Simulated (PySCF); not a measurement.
# Run report: C₂H₇As, spin–spin coupling calculation

- system: C₂H₇As, SMILES C[AsH]C
- method: B3LYP/pcseg-1 H:pcJ-1 indirect spin-spin coupling, non-relativistic, gas phase (PySCF 2.14.0)

The geometry comes from this level: GFN2-xTB, MD frame at 700 fs, 300 K.

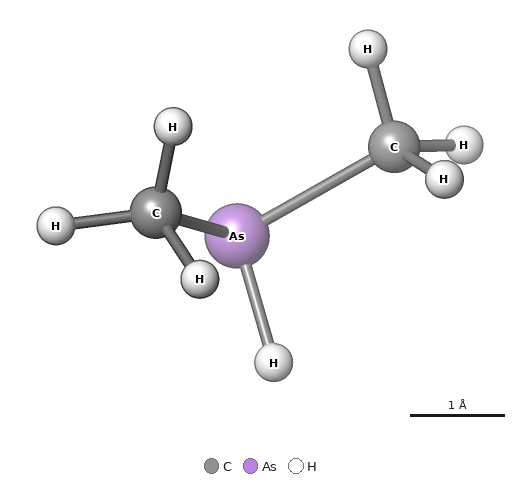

The structure (ball-and-stick view, seen at a tilt).

Input:
```
{"job": {"kind": "j", "xc": "B3LYP", "basis": {"default": "pcseg-1", "H": "pcJ-1"}, "nuclei": ["H"]}, "charge": 0, "multiplicity": 1}
C     -1.131330    -0.818832     1.092192
As     0.558365    -0.927941    -0.079645
C      1.311324     0.795297     0.616621
H     -1.996988    -1.436582     0.865409
H     -1.530375     0.141310     1.202016
H     -0.833676    -1.088751     2.103258
H      1.176839    -1.844462     0.867356
H      1.435780     0.905627     1.685377
H      2.298060     1.035900     0.187805
H      0.646523     1.585431     0.248903
```

The first line tells a small driver script what to run in PySCF; the rest is the geometry in Å.

Launch command:
```bash
OMP_NUM_THREADS=1 python <driver script> task.json out
```

Output:
```
coarse grid: 35000 points
cycle   1  E = -2316.0383620891  dE = -8.630e-01  |g| = 3.714e-01  |ddm| = 2.581e+00
cycle   2  E = -2316.0065402568  dE =  3.182e-02  |g| = 4.956e-01  |ddm| = 7.574e-01
cycle   3  E = -2316.0750250844  dE = -6.848e-02  |g| = 3.491e-02  |ddm| = 4.544e-01
cycle   4  E = -2316.0754642478  dE = -4.392e-04  |g| = 9.927e-03  |ddm| = 7.297e-02
cycle   5  E = -2316.0754951164  dE = -3.087e-05  |g| = 2.926e-03  |ddm| = 1.865e-02
cycle   6  E = -2316.0754971735  dE = -2.057e-06  |g| = 1.191e-03  |ddm| = 4.077e-03
final grid: 73096 points
cycle   7  E = -2316.0755063574  dE =  4.050e-07  |g| = 1.752e-03  |ddm| = 3.158e-03
cycle   8  E = -2316.0755051431  dE =  1.214e-06  |g| = 2.708e-03  |ddm| = 3.969e-03
cycle   9  E = -2316.0755072253  dE = -2.082e-06  |g| = 4.888e-05  |ddm| = 2.436e-03
cycle  10  E = -2316.0755072261  dE = -8.095e-10  |g| = 8.125e-06  |ddm| = 8.137e-05
```

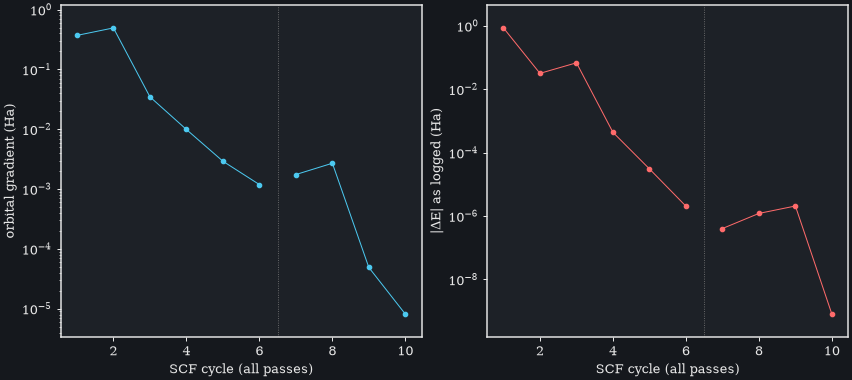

Convergence of the self-consistent field: orbital gradient and size of the energy change against the SCF cycle. The dotted line marks the change from a coarse to the final integration grid. The first 6 cycles use a coarse grid, the final grid takes over at cycle 7, and the field converges after 10 cycles in all.

```
converged SCF energy = -2316.0755072261

Indirect spin-spin couplings (Hz)
  i      j    bonds     total        FC       PSO       DSO        SD
  3 H    4 H    2    -16.703   -17.063     2.386    -2.026         -
  3 H    5 H    2    -14.701   -15.053     2.316    -1.964         -
  3 H    6 H    3     -0.581    -0.014     0.683    -1.250         -
  3 H    7 H    4     -0.930    -0.327     0.842    -1.446         -
  3 H    8 H    4      2.281     3.446     0.965    -2.130         -
  3 H    9 H    4     -0.744    -0.222     0.682    -1.203         -
  4 H    5 H    2    -16.789   -17.293     2.308    -1.804         -
  4 H    6 H    3      4.397     5.971     1.074    -2.647         -
  4 H    7 H    4      0.194    -0.231    -0.115     0.540         -
  4 H    8 H    4     -0.560     0.008     0.808    -1.376         -
  4 H    9 H    4      0.676    -0.207    -0.684     1.567         -
  5 H    6 H    3     11.405     9.819    -0.408     1.994         -
  5 H    7 H    4      0.372    -0.189    -0.404     0.965         -
  5 H    8 H    4     -1.373    -0.620     0.771    -1.525         -
  5 H    9 H    4     -0.408    -0.195     0.491    -0.704         -
  6 H    7 H    3      7.465     7.057     0.100     0.308         -
  6 H    8 H    3     -0.955    -0.191     0.534    -1.298         -
  6 H    9 H    3     10.219    12.919     1.087    -3.787         -
  7 H    8 H    2    -15.417   -15.814     2.237    -1.840         -
  7 H    9 H    2    -11.977   -12.255     2.375    -2.097         -
  8 H    9 H    2    -16.753   -17.271     2.168    -1.651         -
```

Key numbers:

```json
{"quantity": "outcome", "value": "converged"}
{"quantity": "total energy", "value": "−2316.075507 hartree"}
{"quantity": "HOMO", "value": "−6.77 eV"}
{"quantity": "LUMO", "value": "0.44 eV"}
{"quantity": "dipole moment", "value": "1.01 D"}
{"quantity": "hardware", "value": "1 CPU thread, shared host"}
{"quantity": "wall time", "value": "6.2 s"}
{"quantity": "peak memory", "value": "0.61 GiB"}
```

Notes:

Spin–orbit coupling is left out, which matters for the heavy atoms.

Hardware: one thread of AMD EPYC 7B13. The machine was shared with other jobs.
